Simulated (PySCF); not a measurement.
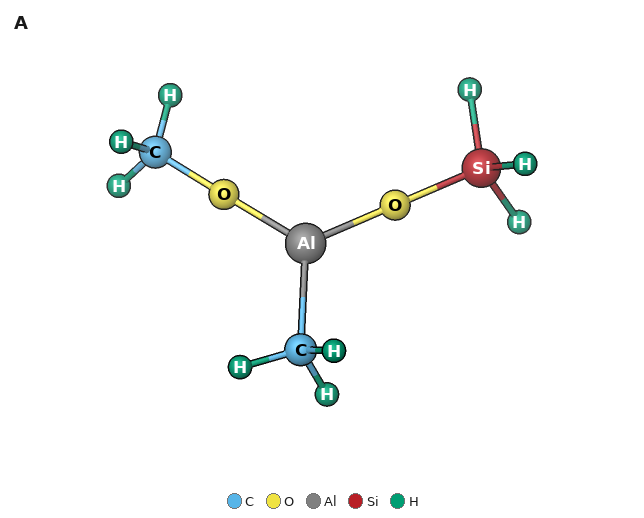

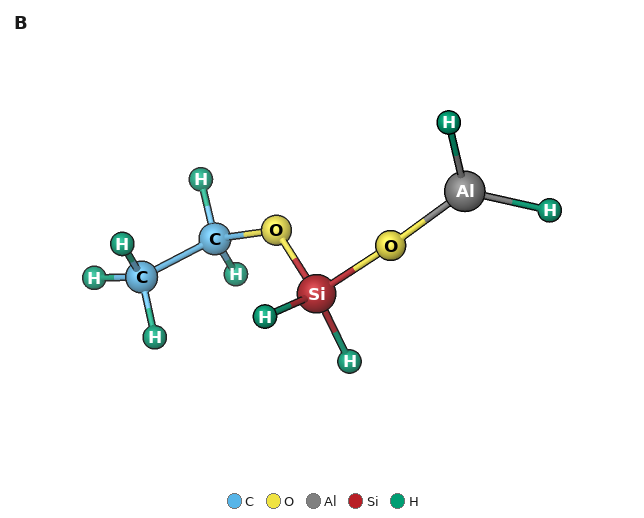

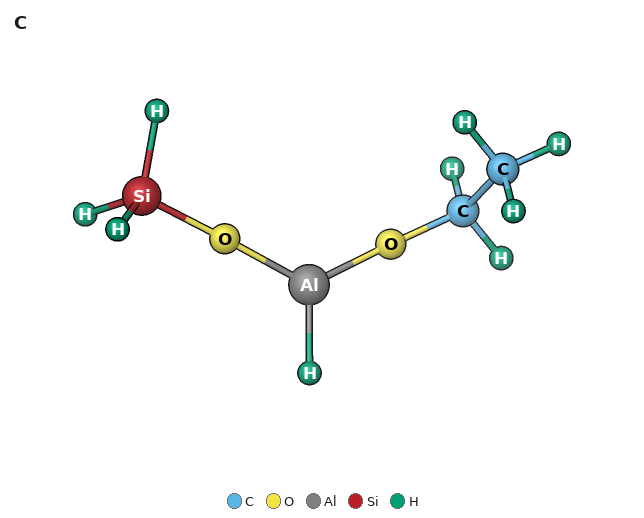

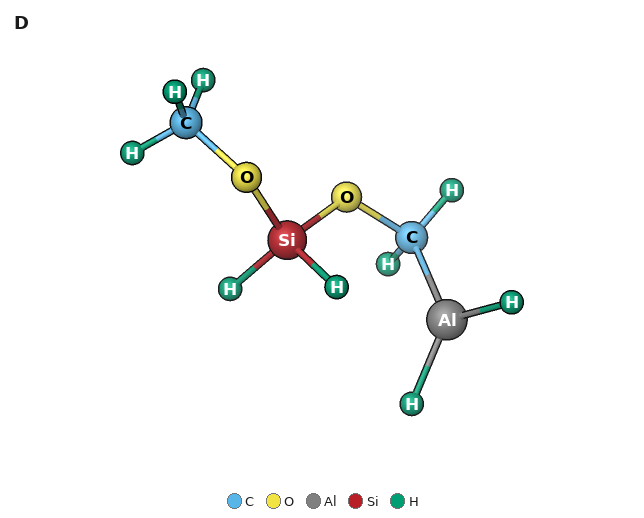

4 stationary structures of one formula. Geometries: GFN2-xTB. Electronic energies: PBE0/pcSseg-1 (PySCF 2.14.0), without zero-point energy. No frequency run is at hand to confirm each as a minimum. Each is one conformer, not always the lowest.

Are they conformers, stereoisomers or constitutional isomers?

They are constitutional isomers of C2H9AlO2Si: A `C[O][Al]([CH3])[O][SiH3]`, B `CCO[SiH2][O][AlH2]`, C `CC[O][AlH][O][SiH3]`, D `CO[SiH2]O[CH2][AlH2]`.

Which is lowest in energy, and by how much?

A is lowest; C lies 0.346 eV above it, B lies 0.734 eV above it, D lies 3.271 eV above it.

The geometry is semi-empirical. Around Al, Si such bond lengths and angles can be off by a tenth of an ångström or more and by several degrees, and values that hang on the shape move with them.

Run times: 4 timed runs behind this (PBE0/pcSseg-1 NMR shielding; inputs of 15 atoms) took 31 to 43 s of wall time each, on one thread of Arm Neoverse N1. The hosts were shared with other jobs.
